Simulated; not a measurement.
# Run report: Na, single-point calculation

- system: Na (Fm-3m, 1 atom in the cell)
- method: DFT r2SCAN, scalar-relativistic, plane waves, PAW, no spin polarisation

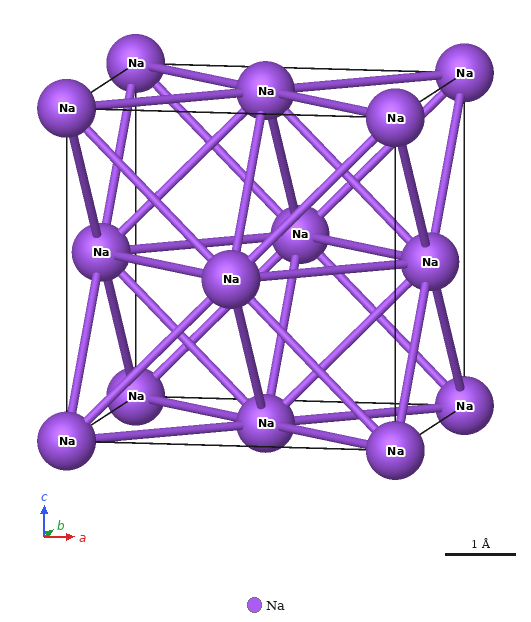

**Figure 1.** The structure as given in the input (ball-and-stick view of the cell 4 times as large as that of the calculation, set on its symmetry axes, seen slightly off an axis). Near neighbours in the crystal (not all of them lie inside the picture): Na has 12 Na at 3.43 Å.

**The input**
```yaml
crystal:
  lattice:
    - [0.0, 2.4288627242, 2.4288627242]
    - [2.4288627242, 0.0, 2.4288627242]
    - [2.4288627242, 2.4288627242, 0.0]
  atoms:
    - { symbol: Na, position: [0.0, 0.0, 0.0] }
basis:
  ecutwfc: 500
  ecutrho_ratio: 4
kpoints:
  mp_grid: { grid: [16, 16, 16] }
hamiltonian:
  xc: r2scan
scf:
  occupations: { method: gaussian, width: 0.05 }
output:
  forces: true
  stress: true
  eigenvalues: true
```

Launched with:
```bash
dft run input.yaml --threads 1 --pin off --max-ram 2560MiB --backend cpu --events-out ev --progress --plain --runs-dir out
```

**What the program printed**
```
Engine: dft, x86_64-unknown-linux-gnu
Pseudopotentials: kind: paw
Pseudopotential: Na, paw, valence charge 9, recommended cutoff 500 eV (meta_gga), Na.paw
Functional definition: r2SCAN
  parameter k0 = 0.174
  parameter k1 = 0.065
  parameter a1 = 4.9479
  exchange = r2scan_x(k0 = k0, k1 = k1, a1 = a1)
  correlation = r2scan_c
Crystal: 1 atoms, lattice volume = 28.658 Å³
Basis set: ecut = 500 eV, 725 PW (Γ), exchange–correlation on 108×108×108 points (64 copies of the dense FFT grid, shifted against one another)
Bands: 9, of which v1, the nominal top of the filled ones, is band 5 counted from 1 (4 counted from 0)
Symmetry: 48 space group operations
Space group: Fm-3m (ITA 225), of the structure as read, at distance tolerance 3.1e-5 Å
k-points: 145 of 4096
Non-local potential: Na, projectors of the file, l = 0: 3, l = 1: 2, l = 2: 1
PAW form: soft (Blöchl's): semilocal exchange-correlation on the pseudo side does not see the compensation charge
PAW frozen core: Na, regenerated for the run's functional (the file was generated under x = pbe(κ = 0.804, μ = 0.2195149727645171), c = pbe(β = 0.06672455060314922))
PAW one-centre angular grid: Na, 302 points (default); XC on 339 of its mesh's 2595 points in the sphere
Initial density: superposition of atomic densities (neutral atoms: chi_scale 0, normalization atom), corrected by the library's trained network
Initial wavefunctions: pseudopotential atomic-orbital guess
Functional: x = r2scan, c = r2scan; τ floored in thin density (d = 2e-4 eV/Å³)
SCF iter   1: F=—  HF=-1488.539827 eV  |F-HF|=—  |Δ(HF+E_count)|=         —  Δρ=8.20e-3  dr2=8.38e-3  dr2_τ=1.70e-4  ethr=1.77e-3  ⟨swp⟩=5.5  Hψ=8829  notcnv=0
preconditioner: auto → none  [insulator: Δε(μ)=0.133 eV  Ē_g=9.811 eV  σ=0.050 eV  W_gap=0.52  n_scr=8 (ndim 8)  ℏωp=6.9 eV  f_vac=0.000  D(μ)=0.52/eV (n_scr^D=0)  ε∞_Penn≈1.5]
SCF iter   2: F=—  HF=-1488.536398 eV  |F-HF|=—  |Δ(HF+E_count)|=   3.43e-3  Δρ=1.59e-3  dr2=3.14e-4  dr2_τ=2.26e-4  ethr=9.31e-5  ⟨swp⟩=2.0  Hψ=3709  notcnv=0  defer=61
SCF iter   3: F=—  HF=-1488.536681 eV  |F-HF|=—  |Δ(HF+E_count)|=   2.83e-4  Δρ=4.72e-4  dr2=2.10e-5  dr2_τ=7.88e-6  ethr=3.49e-6  ⟨swp⟩=2.0  Hψ=1903  notcnv=0  defer=61
SCF iter   4: F=—  HF=-1488.536727 eV  |F-HF|=—  |Δ(HF+E_count)|=   4.65e-5  Δρ=1.22e-5  dr2=1.91e-8  dr2_τ=8.67e-9  ethr=2.33e-7  ⟨swp⟩=2.5  Hψ=1904  notcnv=0  defer=61
iter 5 did not close the SCF: its close was put off for the readings that it lacked (scf_convergence_deferred on its scf_iter line)
SCF iter   5: F=-1488.536727 eV  HF=-1488.536727 eV  |F-HF|=1.53e-10  |Δ(HF+E_count)|=   5.17e-8  Δρ=1.87e-6  dr2=1.84e-10  dr2_τ=1.33e-10  ethr=2.13e-10  ⟨swp⟩=2.0  Hψ=1759  notcnv=0  defer=61
SCF iter   6: F=-1488.536727 eV  HF=-1488.536727 eV  |F-HF|=4.55e-13  |Δ(HF+E_count)|=  3.54e-10  Δρ=3.71e-8  dr2=2.06e-13  dr2_τ=1.16e-13  ethr=2.05e-12  ⟨swp⟩=2.6  Hψ=4578  notcnv=0
SCF 1 converged in 6 iterations: F = -1488.536727 eV  dr2 = 2.06e-13
  greatest PAW one-centre occupation: 1.000 electrons in one spin orbital (limit 2), on the Na atom at site 0 (counted from 0), in its partial waves of l = 0
SCF converged after 6 iterations
Free energy (F): -1488.536727 eV
Harris-Foulkes:  -1488.536727 eV  (|F-HF|=4.55e-13)
Internal energy: -1488.536078 eV  (E = F + TS)
E sigma→0 (E₀):  -1488.536403 eV
Entropy (-TS):   -0.000649 eV (-0.649 meV/atom)
Fermi energy:    3.002819 eV
--- Per-component energies (eV) ---
  E_band       = -239.833157
  E_kinetic    = 120.821296
  E_local      = -1367.864361  (includes V_loc(G=0)·N_el)
  E_nonlocal   = 116.135186
  E_hartree    = 496.705701
  E_xc         = -36.166707
  E_vxc        = -54.278556  (∫ρ·V_xc dr)
  E_paw        = -267.713414  (= ΣΔE_a)
  E_vpaw       = -52.822322  (= ΣTr[D̂ρ^β])
  E_aug_tail   = -0.000001  (compensation charges beyond the density's cutoff)
  E_vtau       = 4.764193  (kinetic-family band-sum trace: ∫τ·v_τ [+ j·A + Jᵃ·Aᵃ] dr)
  E_ewald      = -550.427512
  E_core_change = -0.026267  (= ΣΔE_core)
  E_smearing   = -0.000649  (= −TS)
  E_closure    = -0.000000  (closes the sum)
  Σ components = -1488.536727   (vs F -1488.536727, Δ=0.00e0)
--- Forces (eV/Å), atoms counted from 1 ---
  atom   1  Na     0.00000000     0.00000000    -0.00000000
  max |Σ_I F_I| component: 4.62e-33 eV/Å
--- Stress (GPa, compression-positive) ---
        3.471116      -0.000000       0.000000
        0.000000       3.471116       0.000000
       -0.000000      -0.000000       3.471116
  P = ⅓ Tr σ = 3.4711 GPa (34.711 kbar)
--- Band table (eV; the first three rows and the last of 145) ---
  k-point 0: bands = ["-52.3487", "-22.7262", "-22.7262", "-22.7262", "-1.0770", "16.6737", "16.6737", "16.6737", "17.9692"]
  k-point 1: bands = ["-52.3485", "-22.7296", "-22.7266", "-22.7266", "-0.9941", "15.3756", "16.5671", "16.5671", "18.4606"]
  k-point 2: bands = ["-52.3478", "-22.7392", "-22.7278", "-22.7278", "-0.7464", "13.5278", "16.3221", "16.3221", "18.1552"]
  k-point 144: bands = ["-52.3405", "-22.7822", "-22.7822", "-22.7578", "6.5802", "6.6835", "6.6835", "9.7804", "19.2963"]
```

**Key numbers**

| quantity | value |
| --- | --- |
| outcome | converged |
| space group (tolerance 0.01 Å) | Fm-3m (225) |
| electrons treated | 9 |
| free energy | −1488.5367 eV |
| Fermi energy | 3.003 eV |
| gap on the k-point mesh | none (metallic) |
| pressure | 3.47 GPa |
| largest force (length of the vector) | under 0.001 eV/Å |
| hardware | 1 thread of Intel Xeon @ 2.50GHz (Skylake/Cascade Lake), 189 GiB of memory available, shared host |
| wall time | 8.7 s |
| peak memory | 0.4 GiB |
